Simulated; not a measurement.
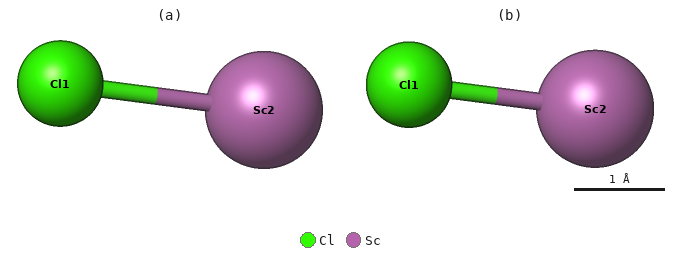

The structure of ScCl before (left) and after (right) a relaxation, at one scale.

The picture is a ball-and-stick view, seen at a tilt.

The start comes from GFN2-xTB.

All numbers below come from an electronic-structure code, RKS PBE0-D4/def2-TZVP. Settings: force threshold 0.005 eV/Å; at most 150 steps.

**Describe what moved and what it gained.**

The largest moves after the best rigid fit, 0.10 Å, are those of Cl1 and Sc2. By element the largest moves are Cl 0.10 Å, Sc 0.10 Å. Some distances before and after: Cl1–Sc2 2.425 → 2.216 Å. The energy falls by 23.8 kJ/mol in 3 geometry steps. Largest force component: 1.7 eV/Å at the start, 0.0017 eV/Å at the end. The run took roughly 11 core-seconds on a shared host.

Hardware: 2 threads of AMD EPYC 7R13. The machine was shared with other jobs. The program was a development build.
